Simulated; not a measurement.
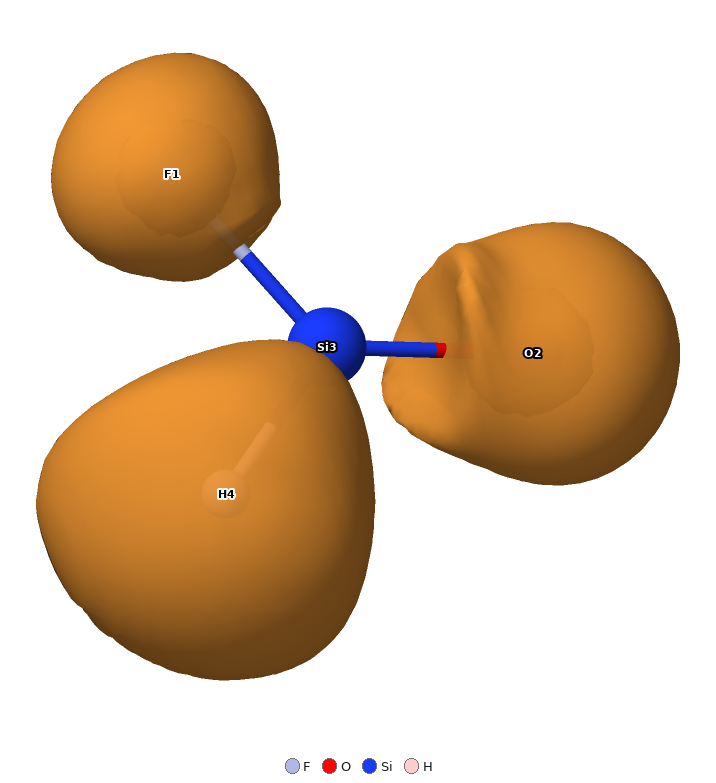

*FHOSi (SMILES O=[SiH]F). Isosurface of the electron localisation function at 0.75 (orange), seen at a tilt. Core shells and regions of very low density are left out.*

Geometry: B3LYP-D3(BJ)/6-311G**.

Method: isolated molecule in a Gaussian basis; Kohn-Sham density functional theory, functional PBE0.

**Describe the localisation domains.**

The surface consists of one region around a hydrogen nucleus, one region wrapped around F (its lone pairs, merged into a ring or cap) and one region wrapped around O (its lone pairs, merged into a ring or cap).

Values along some short contacts:
Si–O (1.52 Å): the ELF peaks at about 0.85 between the atoms: a polar covalent bond. Si–F (1.60 Å): the ELF peaks at about 0.85 in the valence shell of F, 0.6 Å from its nucleus, and is about 0.50 at the midpoint.

The run behind this (4 atoms in its input) took 7.2 s of wall time on one thread of AMD EPYC (Zen 3). The host was shared with other jobs. The program was a development build.
